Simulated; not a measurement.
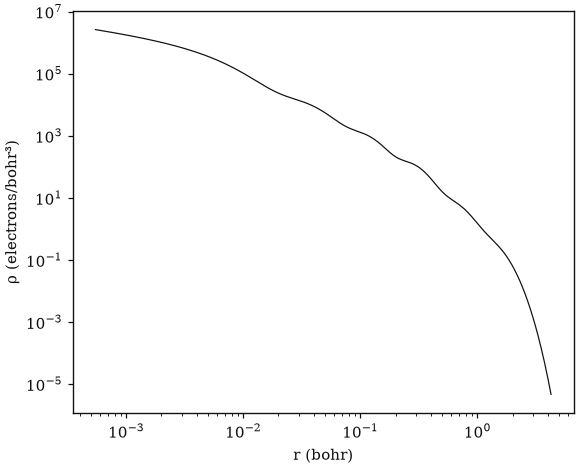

U with charge +7.2 in the configuration [Xe] 4f14 5d10 6s1.8 6p5. The calculation used the in-house radial solver at this level: scalar-relativistic Kohn-Sham, PBE, spin-unpolarised, spherical densities, point nucleus.

The plot shows the electron density ρ(r) on a logarithmic scale.

Read the plot.

The density falls from 2.6×10⁶ electrons/bohr³ at the inner end (r = 0.00055 bohr) to 0.001 at r = 3.07 bohr, a common measure of the size of an atom or ion. The steps in the slope mark the shells; the radial density has its minima at 0.017, 0.075 and 0.21 bohr.

The run behind this needed 0.22 s (wall time) on one thread (processor not recorded).
